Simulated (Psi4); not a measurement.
SnH₂ClO₂: energy and gradient calculation

SnH₂ClO₂, multiplicity 2, SMILES [OH][Sn]([OH])[Cl], computed with r2SCAN/def2-SVPD, UKS, core potentials def2 (Psi4 1.11).

The geometry comes from this level: PBE0-D4/def2-TZVP.

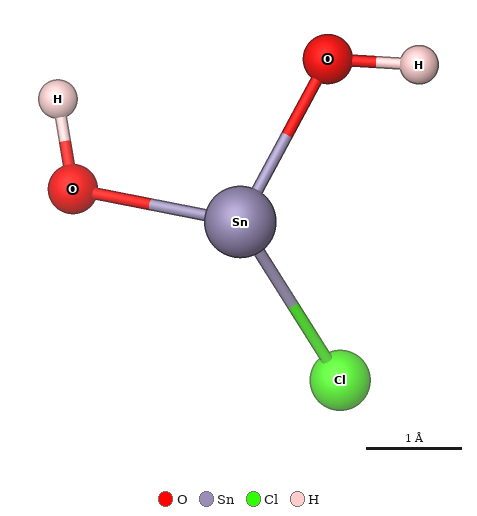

Figure 1. The structure (ball-and-stick view, seen at a tilt). Sticks mark near contacts. Bond lengths as drawn: Cl–Sn 2.35 Å, H–O 0.96 Å and O–Sn 1.96 to 1.97 Å.

Input file (clh2o2sn.py):
```python
import psi4

psi4.set_memory('1600 MB')
psi4.set_num_threads(1)
psi4.core.set_output_file('clh2o2sn.out', False)

mol = psi4.geometry("""
0 2
O     -0.447400     1.400500    -0.158300
Sn     0.371800    -0.318200    -0.659700
O      1.256500    -0.847900     1.007700
Cl    -1.328200    -1.877100    -1.106600
H     -1.182700     1.666400    -0.718500
H      1.372100    -0.087800     1.589200
symmetry c1
""")

options = {'basis': 'def2-SVPD', 'reference': 'uks', 'scf_type': 'df', 'level_shift': 0.5}
psi4.set_options(options)

e, wfn = psi4.gradient("r2scan", return_wfn=True)
print('gradient / Eh bohr^-1')
print(e.np.round(6))
print(f'energy = {wfn.energy():.10f} Eh')
```

Command:
```bash
python clh2o2sn.py
```

The program's output:
```
gradient() will perform analytic gradient computation.

   => Loading Basis Set <=

    Name: DEF2-SVPD
    Role: ORBITAL
    Keyword: BASIS

    !!!  WARNING: ECP capability is in beta. Please check occupations closely.  !!!

         ---------------------------------------------------------
                                   SCF
                              UKS Reference
                        1 Threads,   1525 MiB Core
         ---------------------------------------------------------

  ==> Geometry <==

    Molecular point group: c1
    Full point group: C1

    Geometry (in Angstrom), charge = 0, multiplicity = 2:

       Center              X                  Y                   Z               Mass
    ------------   -----------------  -----------------  -----------------  -----------------
         O           -0.507049421227     1.894807946711     0.388789779136    15.994914619570
         SN           0.312150578773     0.176107946711    -0.112610220864   119.902201630000
         O            1.196850578773    -0.353592053289     1.554789779136    15.994914619570
         CL          -1.387849421227    -1.382792053289    -0.559510220864    34.968852682000
         H           -1.242349421227     2.160707946711    -0.171410220864     1.007825032230
         H            1.312450578773     0.406507946711     2.136289779136     1.007825032230

  Running in c1 symmetry.

  Rotational constants: A =      0.15770  B =      0.07637  C =      0.06081 [cm^-1]
  Rotational constants: A =   4727.69285  B =   2289.54357  C =   1823.17338 [MHz]
  Nuclear repulsion =  256.603148415413614

  Charge       = 0
  Multiplicity = 2
  Electrons    = 57
  Nalpha       = 29
  Nbeta        = 28

  ==> Algorithm <==

  SCF Algorithm Type is DF.
  DIIS enabled.
  MOM disabled.
  Fractional occupation disabled.
  Guess Type is SAD.
  Energy threshold   = 1.00e-08
  Density threshold  = 1.00e-08
  Integral threshold = 1.00e-12

  ==> Primary Basis <==

  Basis Set: DEF2-SVPD
    Blend: DEF2-SVPD
    Number of shells: 49
    Number of basis functions: 121
    Number of Cartesian functions: 130
    Spherical Harmonics?: true
    Max angular momentum: 2

  Core potential: DEF2-SVPD
    Number of shells: 4
    Number of ECP primitives: 18
    Number of ECP core electrons: 28
    Max angular momentum: 3

  ==> DFT Potential <==

   => LibXC <=

    Version 7.1.2

   => Composite Functional: R2SCAN <=

    r2SCAN Meta-GGA XC Functional  (0.1021/acs.jpclett.0c02405)

    Deriv               =              1
    GGA                 =           TRUE
    Meta                =           TRUE

    Exchange Hybrid     =          FALSE
    MP2 Hybrid          =          FALSE

   => Exchange Functionals <=

    1.0000   XC_MGGA_X_R2SCAN

   => Correlation Functionals <=

    1.0000   XC_MGGA_C_R2SCAN

   => LibXC Density Thresholds  <==

    XC_MGGA_C_R2SCAN:  1.00E-15
    XC_MGGA_X_R2SCAN:  1.00E-11

   => Molecular Quadrature <=

    Radial Scheme          =       TREUTLER
    Pruning Scheme         =           NONE
    Nuclear Scheme         =       TREUTLER

    Blocking Scheme        =         OCTREE
    BS radius alpha        =              1
    Pruning alpha          =              1
    Radial Points          =             75
    Spherical Points       =            302
    Total Points           =         131049
    Total Blocks           =           1058
    Max Points             =            256
    Max Functions          =            119
    Weights Tolerance      =       1.00E-15

   => Loading Basis Set <=

    Name: (DEF2-SVPD AUX)
    Role: JKFIT
    Keyword: DF_BASIS_SCF

  ==> Integral Setup <==

  DFHelper Memory: AOs need 0.063 GiB; user supplied 0.192 GiB.
  SCF_SUBTYPE=INCORE selected. In-core MEM_DF algorithm will be used.
  Using in-core AOs.

  ==> MemDFJK: Density-Fitted J/K Matrices <==

    J tasked:                   Yes
    K tasked:                    No
    wK tasked:                   No
    Memory [MiB]:               197
    Algorithm:                 Core
    Schwarz Cutoff:           1E-12
    Mask sparsity (%):       1.9671
    Fitting Condition:        1E-10

   => Auxiliary Basis Set <=

  Basis Set: (DEF2-SVPD AUX)
    Blend: DEF2-UNIVERSAL-JKFIT
    Number of shells: 146
    Number of basis functions: 536
    Number of Cartesian functions: 690
    Spherical Harmonics?: true
    Max angular momentum: 5

  Cached 100.0% of DFT collocation blocks in 0.925 [GiB].

  Minimum eigenvalue in the overlap matrix is 6.6493119771E-04.
  Reciprocal condition number of the overlap matrix is 9.3496166804E-05.
    Using symmetric orthogonalization.

  ==> Pre-Iterations <==

  SCF Guess: Superposition of Atomic Densities via on-the-fly atomic UHF (no occupation information).

   -------------------------
    Irrep   Nso     Nmo
   -------------------------
     A        121     121
   -------------------------
    Total     121     121
   -------------------------

  ==> Iterations <==

                           Total Energy        Delta E     RMS |[F,P]|

   @DF-UKS iter SAD:  -824.48270246211484   -8.24483e+02   0.00000e+00
   @DF-UKS iter   1:  -825.24681749940180   -7.64115e-01   1.01191e-02 ADIIS/DIIS/SHIFT
   @DF-UKS iter   2:  -825.58582527965223   -3.39008e-01   8.21201e-03 ADIIS/DIIS
   @DF-UKS iter   3:  -825.90824790622048   -3.22423e-01   1.98342e-03 ADIIS/DIIS
   @DF-UKS iter   4:  -825.93619922530365   -2.79513e-02   9.62106e-04 ADIIS/DIIS
   @DF-UKS iter   5:  -825.94228635596005   -6.08713e-03   1.74905e-04 ADIIS/DIIS
   @DF-UKS iter   6:  -825.94242217216458   -1.35816e-04   1.38444e-04 ADIIS/DIIS
   @DF-UKS iter   7:  -825.94253997724650   -1.17805e-04   6.54005e-05 DIIS
   @DF-UKS iter   8:  -825.94256574360963   -2.57664e-05   2.25192e-05 DIIS
   @DF-UKS iter   9:  -825.94257038395426   -4.64034e-06   4.24004e-06 DIIS
   @DF-UKS iter  10:  -825.94257057244590   -1.88492e-07   1.33590e-06 DIIS
   @DF-UKS iter  11:  -825.94257059239214   -1.99462e-08   4.13706e-07 DIIS
   @DF-UKS iter  12:  -825.94257059456834   -2.17619e-09   1.08794e-07 DIIS
   @DF-UKS iter  13:  -825.94257059470760   -1.39266e-10   3.24354e-08 DIIS
   @DF-UKS iter  14:  -825.94257059472216   -1.45519e-11   1.07241e-08 DIIS
   @DF-UKS iter  15:  -825.94257059472181    3.41061e-13   3.61214e-09 DIIS
  Energy and wave function converged.

  ==> Post-Iterations <==

   Electrons on quadrature grid:
      Nalpha   =   29.0000029348 ; deviation = 2.935e-06
      Nbeta    =   28.0000038118 ; deviation = 3.812e-06
      Ntotal   =   57.0000067466 ; deviation = 6.747e-06

   @Spin Contamination Metric:   4.479714108E-03
   @S^2 Expected:                7.500000000E-01
   @S^2 Observed:                7.544797141E-01
   @S   Expected:                5.000000000E-01
   @S   Observed:                5.000000000E-01

    Orbital Energies [Eh]
    ---------------------

    Alpha Occupied:

       1A   -101.178744     2A    -18.991794     3A    -18.988969
       4A     -9.374922     5A     -7.124648     6A     -7.117031
       7A     -7.116778     8A     -5.093070     9A     -3.434092
      10A     -3.431955    11A     -3.431091    12A     -1.042861
      13A     -1.033925    14A     -1.021973    15A     -1.019181
      16A     -1.018484    17A     -0.946143    18A     -0.923016
      19A     -0.775311    20A     -0.518106    21A     -0.464293
      22A     -0.410570    23A     -0.350815    24A     -0.340318
      25A     -0.330026    26A     -0.307804    27A     -0.301194
      28A     -0.296306    29A     -0.239297

    Alpha Virtual:

      30A     -0.033253    31A     -0.030695    32A     -0.021853
      33A      0.023903    34A      0.060184    35A      0.074355
      36A      0.098334    37A      0.102933    38A      0.104847
      39A      0.109486    40A      0.125672    41A      0.127347
      42A      0.139251    43A      0.151011    44A      0.158057
      45A      0.173530    46A      0.184256    47A      0.206076
      48A      0.211128    49A      0.216748    50A      0.239011
      51A      0.245518    52A      0.260604    53A      0.274313
      54A      0.290719    55A      0.298806    56A      0.307624
      57A      0.340235    58A      0.345377    59A      0.347356
      60A      0.353009    61A      0.354543    62A      0.376434
      63A      0.411305    64A      0.418922    65A      0.427852
      66A      0.442121    67A      0.467544    68A      0.479000
      69A      0.502533    70A      0.536593    71A      0.550231
      72A      0.581259    73A      0.603966    74A      0.628276
      75A      0.642728    76A      0.668210    77A      0.680726
      78A      0.706291    79A      0.717369    80A      0.745494
      81A      0.786157    82A      0.810987    83A      0.859360
      84A      0.965604    85A      0.984735    86A      1.011285
      87A      1.025058    88A      1.040342    89A      1.077868
      90A      1.098298    91A      1.111340    92A      1.131787
      93A      1.211694    94A      1.224277    95A      1.333132
      96A      1.388225    97A      1.448522    98A      1.597274
      99A      1.613423   100A      1.696160   101A      1.739363
     102A      1.820897   103A      1.825167   104A      1.989724
     105A      2.006404   106A      2.327916   107A      2.335260
     108A      2.829871   109A      2.835113   110A      2.854545
     111A      2.889690   112A      3.022661   113A      3.026593
     114A      3.040131   115A      3.042287   116A      3.922564
     117A      3.932276   118A     14.946880   119A     15.962672
     120A     15.989888   121A     52.397004

    Beta Occupied:

       1A   -101.177171     2A    -18.986726     3A    -18.983939
       4A     -9.374132     5A     -7.121580     6A     -7.116012
       7A     -7.115913     8A     -5.091399     9A     -3.432478
      10A     -3.430250    11A     -3.429488    12A     -1.038522
      13A     -1.029909    14A     -1.017826    15A     -1.015702
      16A     -1.014493    17A     -0.936674    18A     -0.913556
      19A     -0.766943    20A     -0.507672    21A     -0.458544
      22A     -0.399792    23A     -0.336373    24A     -0.327135
      25A     -0.320571    26A     -0.300910    27A     -0.296895
      28A     -0.291057

    Beta Virtual:

      29A     -0.186099    30A     -0.016870    31A     -0.013557
      32A     -0.007944    33A      0.024964    34A      0.064798
      35A      0.072474    36A      0.096548    37A      0.101417
      38A      0.105073    39A      0.108472    40A      0.125657
      41A      0.125985    42A      0.139682    43A      0.152113
      44A      0.156821    45A      0.172948    46A      0.179669
      47A      0.204199    48A      0.209845    49A      0.217582
      50A      0.235663    51A      0.241989    52A      0.261019
      53A      0.274174    54A      0.292117    55A      0.301619
      56A      0.307712    57A      0.337199    58A      0.342599
      59A      0.347803    60A      0.349620    61A      0.354258
      62A      0.376907    63A      0.413760    64A      0.419758
      65A      0.426751    66A      0.443831    67A      0.474215
      68A      0.480556    69A      0.503700    70A      0.541568
      71A      0.553270    72A      0.583685    73A      0.609139
      74A      0.630479    75A      0.650400    76A      0.673600
      77A      0.688213    78A      0.717037    79A      0.723671
      80A      0.751834    81A      0.789821    82A      0.818274
      83A      0.866800    84A      0.968160    85A      0.990538
      86A      1.019359    87A      1.033709    88A      1.045928
      89A      1.082154    90A      1.104990    91A      1.117338
      92A      1.135007    93A      1.219318    94A      1.232959
      95A      1.338439    96A      1.397462    97A      1.456929
      98A      1.609528    99A      1.622134   100A      1.703622
     101A      1.745099   102A      1.822161   103A      1.826528
     104A      1.990754   105A      2.009325   106A      2.330940
     107A      2.339061   108A      2.847373   109A      2.852152
     110A      2.871267   111A      2.906101   112A      3.039454
     113A      3.040392   114A      3.044140   115A      3.049060
     116A      3.927521   117A      3.938108   118A     14.950478
     119A     15.963884   120A     15.991057   121A     52.396189

    Final Occupation by Irrep:
              A
    DOCC [    28 ]
    SOCC [     1 ]
    NA   [    29 ]
    NB   [    28 ]

  @DF-UKS Final Energy:  -825.94257059472181

   => Energetics <=

    Nuclear Repulsion Energy =            256.6031484154136137
    One-Electron Energy =               -1731.4241325548262012
    Two-Electron Energy =                 713.1214734953149446
    DFT Exchange-Correlation Energy =     -64.2430599506242714
    Empirical Dispersion Energy =           0.0000000000000000
    VV10 Nonlocal Energy =                  0.0000000000000000
    Total Energy =                       -825.9425705947218148

  UHF NO Occupations:
  HONO-2 :   27  A 1.9996215
  HONO-1 :   28  A 1.9986653
  HONO-0 :   29  A 1.0000000
  LUNO+0 :   30  A 0.0013347
  LUNO+1 :   31  A 0.0003785
  LUNO+2 :   32  A 0.0002401
  LUNO+3 :   33  A 0.0000857

Computation Completed

Properties will be evaluated at   0.000000,   0.000000,   0.000000 [a0]

Properties computed using the SCF density matrix

 Multipole Moments:

 ------------------------------------------------------------------------------------
     Multipole            Electronic (a.u.)      Nuclear  (a.u.)        Total (a.u.)
 ------------------------------------------------------------------------------------

 L = 1.  Multiply by 2.5417464519 to convert [e a0] to [Debye]
 Dipole X            :         21.3482136          -21.0470458            0.3011678
 Dipole Y            :          9.7351196           -8.9500208            0.7850988
 Dipole Z            :        -10.9081966           10.4396359           -0.4685607
 Magnitude           :                                                    0.9626169

 ------------------------------------------------------------------------------------

	total time  =         33 seconds =       0.55 minutes

         ------------------------------------------------------------
                                   SCF GRAD
         ------------------------------------------------------------

  ==> Geometry <==

    Molecular point group: c1
    Full point group: C1

    Geometry (in Angstrom), charge = 0, multiplicity = 2:

       Center              X                  Y                   Z               Mass
    ------------   -----------------  -----------------  -----------------  -----------------
         O           -0.507049421227     1.894807946711     0.388789779136    15.994914619570
         SN           0.312150578773     0.176107946711    -0.112610220864   119.902201630000
         O            1.196850578773    -0.353592053289     1.554789779136    15.994914619570
         CL          -1.387849421227    -1.382792053289    -0.559510220864    34.968852682000
         H           -1.242349421227     2.160707946711    -0.171410220864     1.007825032230
         H            1.312450578773     0.406507946711     2.136289779136     1.007825032230

  Nuclear repulsion =  256.603148415413614

  ==> Basis Set <==

  Basis Set: DEF2-SVPD
    Blend: DEF2-SVPD
    Number of shells: 49
    Number of basis functions: 121
    Number of Cartesian functions: 130
    Spherical Harmonics?: true
    Max angular momentum: 2

  Core potential: DEF2-SVPD
    Number of shells: 4
    Number of ECP primitives: 18
    Number of ECP core electrons: 28
    Max angular momentum: 3

  ==> DFJKGrad: Density-Fitted SCF Gradients <==

    Gradient:                    1
    J tasked:                  Yes
    K tasked:                   No
    wK tasked:                  No
    Integrals threads:           1
    Memory [MiB]:             1144
    Schwarz Cutoff:          1E-12
    Fitting Condition:       1E-10

   => Auxiliary Basis Set <=

  Basis Set: (DEF2-SVPD AUX)
    Blend: DEF2-UNIVERSAL-JKFIT
    Number of shells: 146
    Number of basis functions: 536
    Number of Cartesian functions: 690
    Spherical Harmonics?: true
    Max angular momentum: 5

  ==> DFT Potential <==

   => LibXC <=

    Version 7.1.2

   => Composite Functional: R2SCAN <=

    r2SCAN Meta-GGA XC Functional  (0.1021/acs.jpclett.0c02405)

    Deriv               =              1
    GGA                 =           TRUE
    Meta                =           TRUE

    Exchange Hybrid     =          FALSE
    MP2 Hybrid          =          FALSE

   => Exchange Functionals <=

    1.0000   XC_MGGA_X_R2SCAN

   => Correlation Functionals <=

    1.0000   XC_MGGA_C_R2SCAN

   => LibXC Density Thresholds  <==

    XC_MGGA_C_R2SCAN:  1.00E-15
    XC_MGGA_X_R2SCAN:  1.00E-11

   => Molecular Quadrature <=

    Radial Scheme          =       TREUTLER
    Pruning Scheme         =           NONE
    Nuclear Scheme         =       TREUTLER

    Blocking Scheme        =         OCTREE
    BS radius alpha        =              1
    Pruning alpha          =              1
    Radial Points          =             75
    Spherical Points       =            302
    Total Points           =         131049
    Total Blocks           =           1058
    Max Points             =            256
    Max Functions          =            119
    Weights Tolerance      =       1.00E-15

  -Total Gradient:
     Atom            X                  Y                   Z
    ------   -----------------  -----------------  -----------------
       1        0.003201812409    -0.011019128562    -0.006909445358
       2       -0.009107995427     0.002136069036     0.017777461720
       3       -0.005518706924     0.006872580656    -0.011015124982
       4        0.008994217520     0.008317751082     0.002112832680
       5        0.004098860027    -0.002649367483     0.002676631381
       6       -0.001301723541    -0.003856335099    -0.003941598323

	total time  =          5 seconds =       0.08 minutes
```

Standard output:
```
gradient / Eh bohr^-1
[[ 0.003202 -0.011019 -0.006909]
 [-0.009108  0.002136  0.017777]
 [-0.005519  0.006873 -0.011015]
 [ 0.008994  0.008318  0.002113]
 [ 0.004099 -0.002649  0.002677]
 [-0.001302 -0.003856 -0.003942]]
energy = -825.9425705947 Eh
```

Results in brief:

```tsv
quantity	value
outcome	converged
total energy	−825.942571 hartree
basis functions	121
largest force	1.033 eV/Å
⟨S²⟩	0.754
dipole moment	2.45 D
hardware	1 thread of AMD EPYC (Zen 3), 16 GiB of memory available, shared host
wall time	39 s
peak memory	1.2 GiB
```
